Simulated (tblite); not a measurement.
# C3H10O3Si2: geometry relaxation (part 1 of 4)

- system: C3H10O3Si2
- method: GFN2-xTB geometry optimisation, gas phase (tblite 0.8.0)

It belongs to a series of runs on one base structure; here: CH2 replaced by C=O.

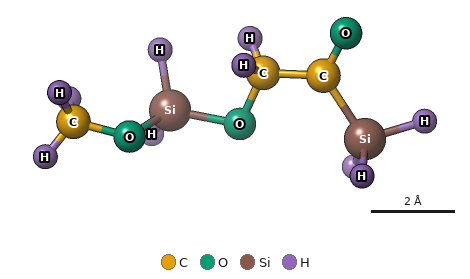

**Figure 1.** The starting structure (ball-and-stick view, seen on its broad side). Bond lengths as drawn: C–C 1.48 Å, C–H 1.08 to 1.13 Å, C–O 1.22 to 1.42 Å, C–Si 1.84 Å, H–Si 1.45 to 1.50 Å and O–Si 1.69 to 1.73 Å.

Input
```
{"job": {"kind": "relax", "xc": "GFN2-xTB", "basis": "xTB"}, "charge": 0, "multiplicity": 1}
C      3.632300     0.527400    -0.455700
O      2.279400     0.887900    -0.571800
Si     1.264900    -0.438800    -0.836700
O     -0.411900    -0.016200    -0.853500
C     -0.923000    -0.480700     0.384200
C     -2.363400    -0.218800     0.566600
O     -2.866900    -0.586700     1.610600
Si    -3.410700     0.639400    -0.675300
H      3.714300    -0.579400    -0.665000
H      4.284600     1.008600    -1.173200
H      4.020500     0.666700     0.571400
H      1.534800    -1.484700     0.179900
H      1.636400    -1.068900    -2.121900
H     -0.614500    -1.507600     0.592600
H     -0.407500     0.166300     1.154800
H     -4.838500     0.326400    -0.330800
H     -3.227200     0.083000    -2.027600
H     -3.312500     2.082300    -0.625000
```

The first line tells a small driver script what to run in tblite; the rest is the geometry in Å.

Machine: 1 CPU thread, shared host.

Command:
```bash
OMP_NUM_THREADS=1 python <driver script> task.json out
```

Output
```
step      E/eV     max force
  0    -740.44199    2.658
  1    -740.74406    1.740
  2    -740.86003    1.458
  3    -740.91688    0.857
  4    -740.96421    0.771
  5    -741.00701    0.575
  6    -741.03198    0.587
  7    -741.06626    0.479
  8    -741.08966    0.364
  9    -741.11298    0.383
 10    -741.13395    0.427
 11    -741.15553    0.462
 12    -741.17806    0.408
 13    -741.20154    0.393
 14    -741.22794    0.514
 15    -741.26358    0.553
 16    -741.29520    0.415
 17    -741.31235    0.312
 18    -741.32640    0.282
 19    -741.33510    0.326
 20    -741.34395    0.301
 21    -741.35428    0.218
 22    -741.36333    0.205
 23    -741.37002    0.176
 24    -741.37483    0.159
 25    -741.37985    0.184
 26    -741.38777    0.277
 27    -741.40378    0.402
 28    -741.42447    0.427
 29    -741.44614    0.432
 30    -741.46440    0.365
 31    -741.48055    0.288
 32    -741.49334    0.291
 33    -741.50659    0.301
 34    -741.51949    0.228
 35    -741.53027    0.348
 36    -741.53932    0.282
 37    -741.54842    0.220
 38    -741.55800    0.147
 39    -741.56315    0.157
 40    -741.56815    0.136
 41    -741.57008    0.088
 42    -741.57123    0.091
 43    -741.57209    0.069
 44    -741.57289    0.073
 45    -741.57364    0.086
 46    -741.57446    0.077
 47    -741.57547    0.081
 48    -741.57665    0.088
 49    -741.57776    0.069
 50    -741.57865    0.076
 51    -741.57946    0.081
 52    -741.58045    0.101
 53    -741.58194    0.116
 54    -741.58398    0.126
 55    -741.58625    0.136
 56    -741.58837    0.098
 57    -741.59038    0.113
 58    -741.59258    0.117
 59    -741.59509    0.122
 60    -741.59727    0.134
 61    -741.59906    0.114
 62    -741.60081    0.116
 63    -741.60296    0.128
 64    -741.60584    0.172
 65    -741.60917    0.186
 66    -741.61174    0.124
 67    -741.61383    0.100
 68    -741.61512    0.079
 69    -741.61678    0.090
 70    -741.61786    0.089
 71    -741.61891    0.078
 72    -741.61970    0.068
 73    -741.62052    0.064
 74    -741.62134    0.058
 75    -741.62198    0.047
 76    -741.62238    0.037
 77    -741.62266    0.034
 78    -741.62292    0.036
 79    -741.62326    0.047
 80    -741.62373    0.065
 81    -741.62433    0.078
 82    -741.62495    0.068
 83    -741.62546    0.050
 84    -741.62583    0.047
 85    -741.62617    0.046
 86    -741.62651    0.042
 87    -741.62684    0.041
 88    -741.62713    0.043
 89    -741.62743    0.043
 90    -741.62778    0.043
 91    -741.62812    0.040
 92    -741.62839    0.040
 93    -741.62858    0.035
 94    -741.62872    0.027
 95    -741.62885    0.027
 96    -741.62894    0.026
 97    -741.62903    0.026
 98    -741.62915    0.028
 99    -741.62932    0.041
100    -741.62952    0.042
101    -741.62969    0.031
102    -741.62983    0.041
103    -741.62998    0.050
104    -741.63023    0.051
105    -741.63061    0.056
106    -741.63108    0.046
107    -741.63150    0.041
108    -741.63180    0.040
109    -741.63206    0.041
110    -741.63235    0.045
111    -741.63278    0.041
112    -741.63322    0.051
113    -741.63359    0.046
114    -741.63385    0.031
115    -741.63404    0.025
116    -741.63422    0.025
117    -741.63437    0.026
118    -741.63448    0.025
119    -741.63458    0.026
120    -741.63467    0.028
121    -741.63479    0.028
122    -741.63495    0.034
123    -741.63515    0.040
124    -741.63527    0.030
125    -741.63539    0.027
126    -741.63549    0.032
127    -741.63560    0.033
128    -741.63573    0.027
129    -741.63590    0.028
130    -741.63606    0.026
131    -741.63618    0.024
132    -741.63627    0.028
133    -741.63635    0.025
134    -741.63642    0.024
135    -741.63650    0.025
136    -741.63658    0.029
137    -741.63666    0.027
138    -741.63673    0.015
139    -741.63677    0.009
```

Trajectory as extended XYZ (Å, eV, eV/Å), 45 of the 140 frames kept, from step=0 to step=139
```
18
Properties=species:S:1:pos:R:3:forces:R:3 step=0 energy=-740.44199
C     3.6323    0.5274   -0.4557    0.2490  -1.6720   0.3010
O     2.2794    0.8879   -0.5718   -0.8290  -1.3210  -0.0940
Si    1.2649   -0.4388   -0.8367   -0.4100   1.2580  -0.7450
O    -0.4119   -0.0162   -0.8535    2.3540  -1.1540   0.4380
C    -0.9230   -0.4807    0.3842    1.1250   1.4420   0.2020
C    -2.3634   -0.2188    0.5666    0.3140  -0.9550   1.3570
O    -2.8669   -0.5867    1.6106   -0.3180  -0.0350   0.1690
Si   -3.4107    0.6394   -0.6753   -1.7800   0.2920  -1.5430
H     3.7143   -0.5794   -0.6650    0.2830   0.9290   0.2000
H     4.2846    1.0086   -1.1732   -0.2190   0.4700  -0.1070
H     4.0205    0.6667    0.5714   -0.3470   0.2440  -0.4390
H     1.5348   -1.4847    0.1799   -0.0580   0.3640  -0.0870
H     1.6364   -1.0689   -2.1219   -0.3620   0.3140   0.1830
H    -0.6145   -1.5076    0.5926   -0.4950   0.0020  -0.0100
H    -0.4075    0.1663    1.1548   -0.5530  -0.6110  -0.1060
H    -4.8385    0.3264   -0.3308    0.5680   0.0570   0.0210
H    -3.2272    0.0830   -2.0276    0.2000   0.1210   0.2160
H    -3.3125    2.0823   -0.6250    0.2780   0.2550   0.0450
18
Properties=species:S:1:pos:R:3:forces:R:3 step=3 energy=-740.91688
C     3.6351    0.4884   -0.4538   -0.0900   0.1060  -0.0660
O     2.2647    0.8318   -0.5713    0.3250   0.0000   0.1030
Si    1.2635   -0.4097   -0.8673    0.5910  -0.6200  -0.0100
O    -0.3169   -0.0618   -0.8332   -0.1290  -0.0370   0.1970
C    -0.8864   -0.4446    0.3937   -0.2980  -0.0210   0.1430
C    -2.3669   -0.2387    0.5916   -0.0420   0.2900  -0.5840
O    -2.8786   -0.5940    1.6265   -0.0330  -0.1620   0.2450
Si   -3.4684    0.6448   -0.7202    0.1750   0.0260   0.1000
H     3.7333   -0.5656   -0.6597    0.3470  -0.3400  -0.0170
H     4.2618    1.0263   -1.1696   -0.3350   0.1930   0.0200
H     4.0022    0.6793    0.5555   -0.1830   0.1470  -0.0030
H     1.5306   -1.4590    0.1677   -0.0070   0.2770  -0.2100
H     1.6152   -1.0523   -2.1182   -0.2270   0.0830  -0.3420
H    -0.6415   -1.4960    0.5927   -0.2460   0.0860   0.0970
H    -0.4200    0.1517    1.1698    0.1200   0.1040   0.4870
H    -4.8240    0.3266   -0.3271   -0.3020  -0.0810   0.1220
H    -3.2147    0.0857   -2.0296    0.1740  -0.0240  -0.2520
H    -3.2976    2.0936   -0.6240    0.1590  -0.0290  -0.0300
18
Properties=species:S:1:pos:R:3:forces:R:3 step=6 energy=-741.03198
C     3.6373    0.4768   -0.4581    0.1810  -0.0770   0.0540
O     2.2805    0.8050   -0.5632   -0.1520  -0.0580  -0.0730
Si    1.3046   -0.4476   -0.8818   -0.3500   0.1130  -0.1190
O    -0.2808   -0.0850   -0.8030   -0.1110   0.1310   0.1050
C    -0.8941   -0.4265    0.4161    0.1160   0.0970   0.1220
C    -2.3838   -0.2276    0.5777    0.2130   0.0900   0.0370
O    -2.8743   -0.6019    1.6229   -0.1170   0.0350  -0.1500
Si   -3.4799    0.6463   -0.7321   -0.0430  -0.0830  -0.0680
H     3.7826   -0.5888   -0.6580    0.2440   0.1830   0.0380
H     4.2177    1.0567   -1.1692    0.0030   0.1140  -0.1250
H     3.9769    0.7006    0.5507    0.0600   0.0360   0.0920
H     1.5337   -1.4320    0.1509    0.2220  -0.4480   0.3080
H     1.5817   -1.0390   -2.1656   -0.1150  -0.0050  -0.4160
H    -0.6829   -1.4832    0.6075   -0.1670  -0.0430   0.2060
H    -0.4186    0.1517    1.2242   -0.1510  -0.1020   0.0100
H    -4.8460    0.3194   -0.3143    0.0390   0.0260  -0.0480
H    -3.1906    0.0870   -2.0537    0.0440   0.0980   0.0740
H    -3.2727    2.0943   -0.6275    0.0840  -0.1080  -0.0470
18
Properties=species:S:1:pos:R:3:forces:R:3 step=9 energy=-741.11298
C     3.6569    0.4733   -0.4571   -0.1450   0.2770  -0.0250
O     2.2810    0.7638   -0.5678    0.0370  -0.3390  -0.0940
Si    1.2999   -0.4844   -0.9074   -0.0320  -0.2600   0.0340
O    -0.2707   -0.0820   -0.7613   -0.0050   0.0870   0.0150
C    -0.8905   -0.4073    0.4512   -0.0420  -0.1430  -0.0230
C    -2.3755   -0.2026    0.5693   -0.1450  -0.0530   0.1720
O    -2.8898   -0.6017    1.5963   -0.1570   0.1110  -0.0980
Si   -3.4902    0.6364   -0.7466    0.0640   0.0220   0.0360
H     3.8636   -0.5837   -0.6515    0.0580   0.2370   0.0140
H     4.1796    1.0965   -1.1825    0.1390  -0.0490   0.0580
H     3.9658    0.7246    0.5580    0.1360   0.0150  -0.0530
H     1.5681   -1.4673    0.1657    0.0560  -0.1230  -0.2940
H     1.5293   -1.0218   -2.2585   -0.2140   0.1680   0.2700
H    -0.7426   -1.4759    0.6525    0.0660  -0.0110   0.0990
H    -0.4341    0.1424    1.2807    0.0370   0.0500   0.0350
H    -4.8587    0.3171   -0.3121    0.1670   0.0390  -0.1200
H    -3.1626    0.1021   -2.0665   -0.0180   0.0310   0.0330
H    -3.2383    2.0770   -0.6390   -0.0010  -0.0610  -0.0580
18
Properties=species:S:1:pos:R:3:forces:R:3 step=13 energy=-741.20154
C     3.6636    0.5121   -0.4606    0.1910  -0.1860  -0.0330
O     2.2802    0.6541   -0.5933    0.0680   0.2790   0.1060
Si    1.2760   -0.5729   -0.9177    0.0230   0.2240   0.1150
O    -0.2606   -0.0699   -0.7011   -0.0240  -0.2740   0.1720
C    -0.8999   -0.4067    0.4998   -0.0790   0.0260   0.1640
C    -2.3894   -0.1853    0.5786   -0.0110  -0.0960  -0.0610
O    -2.9616   -0.5810    1.5719   -0.0710  -0.0090   0.2390
Si   -3.4738    0.6317   -0.7592    0.1390   0.0690  -0.0910
H     3.9716   -0.5166   -0.6422    0.0360  -0.1250  -0.0640
H     4.1744    1.1418   -1.1869   -0.0380   0.1770   0.0140
H     3.9831    0.7660    0.5527   -0.1200   0.2010  -0.0390
H     1.6186   -1.5609    0.1076   -0.0840  -0.3420  -0.1750
H     1.4118   -0.9704   -2.3069   -0.1710  -0.1070  -0.0290
H    -0.7832   -1.4756    0.7250    0.1760   0.0000  -0.0610
H    -0.4481    0.1387    1.3409   -0.0340   0.0210  -0.0520
H    -4.8366    0.3230   -0.3412   -0.0350  -0.0090  -0.0600
H    -3.1353    0.1238   -2.0764    0.0230  -0.0920  -0.1250
H    -3.1994    2.0545   -0.6674    0.0120   0.2430  -0.0210
18
Properties=species:S:1:pos:R:3:forces:R:3 step=16 energy=-741.29520
C     3.6975    0.5388   -0.4752    0.0910   0.0790   0.0440
O     2.3047    0.5548   -0.6029    0.1150   0.2080   0.1080
Si    1.2658   -0.6482   -0.9095    0.0090   0.3620  -0.1120
O    -0.2409   -0.1189   -0.5910   -0.1980  -0.0340  -0.1050
C    -0.9314   -0.4120    0.5909    0.1920  -0.1810  -0.0130
C    -2.4328   -0.1953    0.6012    0.1210  -0.0250   0.3510
O    -3.0636   -0.5486    1.5819    0.3140   0.0800  -0.2590
Si   -3.4240    0.6469   -0.7947   -0.1360   0.0300  -0.1110
H     4.1115   -0.4533   -0.6451   -0.0180  -0.1090  -0.0460
H     4.1612    1.2317   -1.1818   -0.1980  -0.0070  -0.1120
H     3.9805    0.8626    0.5295   -0.1100  -0.0130   0.0590
H     1.6571   -1.7458   -0.0349   -0.0790  -0.2900  -0.0260
H     1.2139   -0.9164   -2.3376   -0.0510  -0.0890   0.0060
H    -0.7896   -1.4758    0.8049   -0.0280  -0.1370   0.2160
H    -0.4685    0.1460    1.4134   -0.2260   0.0520   0.1250
H    -4.8050    0.3309   -0.3977    0.1350   0.0930  -0.1440
H    -3.0959    0.1288   -2.1183    0.0560  -0.0380   0.0270
H    -3.1492    2.0802   -0.7097    0.0110   0.0170  -0.0060
18
Properties=species:S:1:pos:R:3:forces:R:3 step=19 energy=-741.33510
C     3.7114    0.5455   -0.4749   -0.1230   0.0250   0.0080
O     2.3150    0.5720   -0.5904   -0.1170  -0.0690   0.0570
Si    1.2669   -0.6246   -0.9046   -0.0010  -0.1250   0.0020
O    -0.2581   -0.1368   -0.5866    0.0780  -0.0380  -0.0160
C    -0.9251   -0.4313    0.6054    0.0260  -0.0140  -0.0140
C    -2.4238   -0.1964    0.6139    0.0910   0.0870  -0.1760
O    -3.0584   -0.5417    1.5869    0.0460  -0.0260   0.0830
Si   -3.4121    0.6547   -0.8054    0.1560  -0.0180   0.0640
H     4.1200   -0.4539   -0.6519   -0.0660   0.1130   0.0230
H     4.1476    1.2446   -1.1910   -0.0560  -0.0350  -0.0720
H     3.9723    0.8784    0.5312    0.0780  -0.0570   0.0350
H     1.6449   -1.7996   -0.0760   -0.1310   0.2100  -0.2120
H     1.1808   -0.9214   -2.3292    0.0220   0.0290   0.0370
H    -0.7772   -1.4927    0.8336   -0.0140  -0.0440   0.1880
H    -0.4916    0.1538    1.4271   -0.0760  -0.0220   0.0560
H    -4.7892    0.3416   -0.4236   -0.0050   0.0590  -0.0790
H    -3.0869    0.1210   -2.1240    0.0780  -0.0120   0.0400
H    -3.1454    2.0932   -0.7169    0.0150  -0.0630  -0.0220
18
Properties=species:S:1:pos:R:3:forces:R:3 step=22 energy=-741.36333
C     3.7094    0.5656   -0.4752   -0.0860  -0.0300  -0.0140
O     2.3109    0.5387   -0.5741   -0.0040  -0.0220   0.0830
Si    1.2613   -0.6462   -0.9141   -0.0590  -0.0090  -0.1190
O    -0.2520   -0.1645   -0.5544    0.0120  -0.0790   0.1890
C    -0.9180   -0.4488    0.6378   -0.1140   0.0330   0.0790
C    -2.4110   -0.1874    0.6176   -0.0520  -0.1380  -0.0210
O    -3.0621   -0.5280    1.5837    0.0120   0.0340   0.0190
Si   -3.3778    0.6574   -0.8159    0.0900  -0.0440   0.0300
H     4.1579   -0.4176   -0.6518   -0.1230   0.0790   0.0070
H     4.1131    1.2698   -1.2104   -0.0980  -0.0520   0.0700
H     3.9765    0.9017    0.5323    0.0160  -0.0040  -0.1100
H     1.6302   -1.8521   -0.1646   -0.0110  -0.0050   0.0020
H     1.1103   -0.9024   -2.3389    0.0860   0.0700  -0.0440
H    -0.7870   -1.5082    0.9148    0.0440   0.1570  -0.0310
H    -0.5301    0.1550    1.4731    0.1100  -0.0270  -0.1030
H    -4.7681    0.3631   -0.4701   -0.0010   0.0300  -0.0350
H    -3.0510    0.1179   -2.1293    0.1170  -0.0380   0.0070
H    -3.1212    2.0922   -0.7369    0.0600   0.0480  -0.0080
18
Properties=species:S:1:pos:R:3:forces:R:3 step=25 energy=-741.37985
C     3.6991    0.5793   -0.4782   -0.0220   0.0030   0.0110
O     2.3064    0.4982   -0.5528   -0.1080   0.0140   0.0620
Si    1.2522   -0.6705   -0.9307   -0.0320   0.0390   0.0610
O    -0.2402   -0.1987   -0.5015   -0.0790   0.0810  -0.1180
C    -0.9265   -0.4573    0.6779    0.0720  -0.0040   0.0040
C    -2.4149   -0.1991    0.6222   -0.0200  -0.0090   0.1070
O    -3.0777   -0.5124    1.5887   -0.0940  -0.0140   0.0230
Si   -3.3413    0.6574   -0.8264   -0.0380   0.0110  -0.0560
H     4.1834   -0.3802   -0.6526   -0.0610  -0.1360  -0.0510
H     4.0738    1.2919   -1.2159   -0.1020   0.0240  -0.0500
H     3.9798    0.9292    0.5176   -0.0330   0.0370   0.0250
H     1.6220   -1.9066   -0.2458    0.0550  -0.1060   0.0610
H     1.0505   -0.8714   -2.3534    0.0880   0.0980  -0.1290
H    -0.7892   -1.5031    0.9769    0.0150  -0.0700   0.0250
H    -0.5438    0.1563    1.5033    0.0900   0.0890   0.0110
H    -4.7472    0.3834   -0.5134    0.0610   0.0290  -0.0300
H    -3.0050    0.1110   -2.1362    0.1280  -0.0270   0.0340
H    -3.0902    2.0989   -0.7561    0.0800  -0.0580   0.0110
```

The GFN2-xTB geometry optimisation behind this (18 atoms in its input) took 3.4 s (wall time) on one thread of Intel Xeon at 2.5 GHz, with a peak memory of 0.18 GiB. The machine was shared with other jobs.
